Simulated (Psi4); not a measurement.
# C3H9Sb (trimethylantimony) at r2SCAN/def2-SVP (core potential)

What is the energy change on altering one bond length of C3H9Sb (trimethylantimony) at r2SCAN/def2-SVP (core potential)? 

The results are computed with Psi4 1.11.

1 further run of the same task is left out (set aside as unsound or not needed). Runs told in other sessions of the task aren't counted.

## Step 1: The structure to begin with

C3H9Sb has 13 atoms, charge 0, and is taken as a singlet. As SMILES, `C[Sb](C)C`. The shape is that of a PBE0-D4/def2-TZVP optimisation.

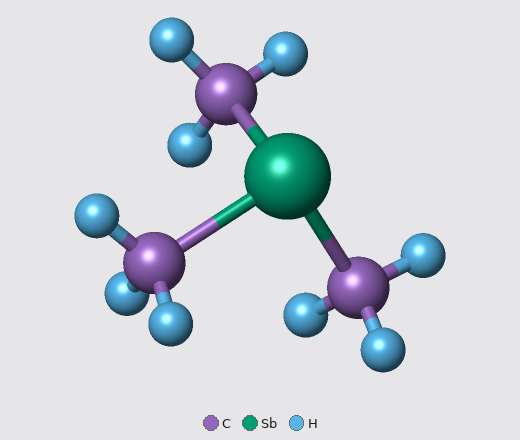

The structure, seen from a chosen angle (carbon purple, antimony teal, hydrogen blue).

## Step 2: The energy at r2SCAN/def2-SVP (core potential)

File c3h9sb.xyz:

```xyz
13
C3H9Sb
C     -0.627060     1.613630    -0.596750
Sb     0.652600    -0.078480    -0.986730
C      1.547960    -0.074710     0.975700
C     -0.846730    -1.547890    -0.491030
H     -0.031480     2.527050    -0.572700
H     -1.133390     1.486100     0.361170
H     -1.370260     1.702910    -1.390050
H      0.772940     0.002250     1.739680
H      2.112440    -0.996110     1.124100
H      2.230910     0.770880     1.066340
H     -0.382820    -2.531060    -0.402650
H     -1.598280    -1.586820    -1.280530
H     -1.326820    -1.287750     0.453470
```

File run.py:

```python
import numpy as np
from ase.calculators.psi4 import Psi4
from ase.io import read

a = read('c3h9sb.xyz')
calc = Psi4(atoms=a, method='r2scan', basis='def2-SVP', memory='2200MB', num_threads=1, charge=0, multiplicity=1, label='calc')
calc.psi4.set_options({'puream': True, 'e_convergence': 1e-09, 'd_convergence': 1e-08, 'scf_type': 'pk', 'dft_radial_points': 99, 'dft_spherical_points': 590})
a.calc = calc

print(f'energy: {a.get_potential_energy():.6f} eV')
```

The run is started by

```console
$ python run.py
```

calc.dat:

```text
[...]
    !!!  WARNING: ECP capability is in beta. Please check occupations closely.  !!!
[...]
  Running in c1 symmetry.
[...]
  Nuclear repulsion =  208.560504581022741
[...]
  Multiplicity = 1
[...]
  Nalpha       = 25
  Nbeta        = 25
[...]
    Number of basis functions: 113
[...]
   @RKS iter   1:  -359.16925068675334   -1.41052e+00   1.01929e-02 DIIS/ADIIS
[...]
   @RKS iter  12:  -359.89604368698929   -1.47793e-12   1.43105e-09 DIIS
[...]
    Orbital Energies [Eh]
    ---------------------
    Doubly Occupied:
       1A    -10.038368     2A    -10.038367     3A    -10.038339
       4A     -5.629582     5A     -3.856529     6A     -3.856528
       7A     -3.850358     8A     -1.219048     9A     -1.219048
      10A     -1.213936    11A     -1.213936    12A     -1.211146
      13A     -0.674734    14A     -0.635229    15A     -0.635224
      16A     -0.466863    17A     -0.385476    18A     -0.375584
      19A     -0.375566    20A     -0.360880    21A     -0.360865
      22A     -0.355876    23A     -0.266936    24A     -0.266930
      25A     -0.203804
[...]
  @RKS Final Energy:  -359.89604368698929
   => Energetics <=
    Nuclear Repulsion Energy =            208.5605045810227409
    One-Electron Energy =                -994.4009942074751507
    Two-Electron Energy =                 464.9679661729620648
    DFT Exchange-Correlation Energy =     -39.0235202334989779
    Empirical Dispersion Energy =           0.0000000000000000
    VV10 Nonlocal Energy =                  0.0000000000000000
    Total Energy =                       -359.8960436869892874
[...]
 Multipole Moments:
 ------------------------------------------------------------------------------------
     Multipole            Electronic (a.u.)      Nuclear  (a.u.)        Total (a.u.)
 ------------------------------------------------------------------------------------
 L = 1.  Multiply by 2.5417464519 to convert [e a0] to [Debye]
 Dipole X            :         17.0197413          -17.1751819           -0.1554406
 Dipole Y            :         -2.0466321            2.0652837            0.0186516
 Dipole Z            :        -25.7340490           25.9690968            0.2350478
 Magnitude           :                                                    0.2824130
[...]
```

On the terminal:

```text
energy: -9793.270173 eV
```

Run time: 92 s. Hardware: 1 thread of Intel Xeon Platinum 8375C at 2.90GHz (Ice Lake), shared host; peak memory 0.91 GiB.

## Step 3: The distorted shape: energy and forces at r2SCAN/def2-SVP (core potential)

File job.in:

```
memory 2200 MB

molecule mol {
  0 1
  C     -0.75998738     3.46582385    -1.26820087
  Sb     1.65821956     0.26819938    -2.00515627
  C      3.35020474     0.27532365     1.70329897
  C     -1.60008780    -2.92508817    -0.92791222
  H      0.36549571     5.19193749    -1.22275296
  H     -1.71681240     3.22482708     0.54200558
  H     -2.16443183     3.63453860    -2.76732061
  H      1.88562920     0.42075697     3.14701194
  H      4.41691734    -1.46587000     1.98373433
  H      4.64079320     1.87325716     1.87458375
  H     -0.72342496    -4.78301020    -0.76089822
  H     -3.02031147    -2.99865521    -2.41985099
  H     -2.50732642    -2.43349482     0.85693411
  units au
  symmetry c1
}

set puream true
set e_convergence 1e-09
set d_convergence 1e-08
set scf_type pk
set dft_radial_points 99
set dft_spherical_points 590

gradient("r2scan/def2-SVP")
```

The run is started by

```console
$ psi4 -n 1 job.in job.out
```

job.out, shortened:

```text
[...]
    !!!  WARNING: ECP capability is in beta. Please check occupations closely.  !!!
[...]
  Running in c1 symmetry.
[...]
  Nuclear repulsion =  201.123291989432545
[...]
  Multiplicity = 1
[...]
  Nalpha       = 25
  Nbeta        = 25
[...]
    Number of basis functions: 113
[...]
   @RKS iter   1:  -359.14125185641336   -1.59659e+00   1.02538e-02 DIIS/ADIIS
[...]
   @RKS iter  13:  -359.88204157063109   -6.87805e-12   1.87317e-09 DIIS
[...]
  @RKS Final Energy:  -359.88204157063109
   => Energetics <=
    Nuclear Repulsion Energy =            201.1232919894325448
    One-Electron Energy =                -979.4710741778652618
    Two-Electron Energy =                 457.4228987165694775
    DFT Exchange-Correlation Energy =     -38.9571580987678985
    Empirical Dispersion Energy =           0.0000000000000000
    VV10 Nonlocal Energy =                  0.0000000000000000
    Total Energy =                       -359.8820415706310882
[...]
 Multipole Moments:
 ------------------------------------------------------------------------------------
     Multipole            Electronic (a.u.)      Nuclear  (a.u.)        Total (a.u.)
 ------------------------------------------------------------------------------------
[...]
  -Total Gradient:
     Atom            X                  Y                   Z
    ------   -----------------  -----------------  -----------------
       1        0.001210524360     0.002209495867    -0.001183355737
       2        0.024402761387     0.031811177061     0.000414927714
       3        0.002477999518     0.001213586116    -0.000259859772
       4       -0.023806617107    -0.023840698920     0.007326009965
       5       -0.004010725364    -0.005467596994    -0.000161789666
       6        0.003081809298     0.000056519880    -0.005191985791
       7        0.004250438316    -0.000625779787     0.004341761793
       8        0.003756658298    -0.000450715926    -0.004704279947
       9       -0.003174094671     0.005119252531    -0.001006975335
      10       -0.004100117101    -0.005390226436    -0.000248696451
      11       -0.006608188467     0.003639886781     0.000182913248
      12        0.002147832383    -0.003160377939     0.006505973911
[...]
```

Run time: 1.9 min. Hardware: 1 thread of Intel Xeon Platinum 8375C at 2.90GHz (Ice Lake), shared host; peak memory 0.91 GiB.

## Step 4: What came out

Level: r2SCAN/def2-SVP (core potential).

```
                                                          quantity          value
                                         first shape: total energy  -359.89604 Eh
                                        first shape: dipole moment         0.72 D
                                          first shape: HOMO energy       -5.55 eV
                                          first shape: LUMO energy        0.16 eV
                                        first shape: HOMO–LUMO gap        5.71 eV
                                     distorted shape: total energy  -359.88204 Eh
                                    distorted shape: dipole moment         0.78 D
                                      distorted shape: HOMO energy       -5.63 eV
                                      distorted shape: LUMO energy       -0.80 eV
                                    distorted shape: HOMO–LUMO gap        4.83 eV
                         distorted shape: largest force on an atom     2.062 eV/Å
energy change with the Sb2–C4 bond stretched from 2.157 to 2.481 Å       0.381 eV
```

What this shows: With the Sb2–C4 bond stretched from 2.157 to 2.481 Å the energy rises by 0.38 eV (8.8 kcal/mol). The first shape isn't relaxed at this level, so the change isn't measured from a minimum.
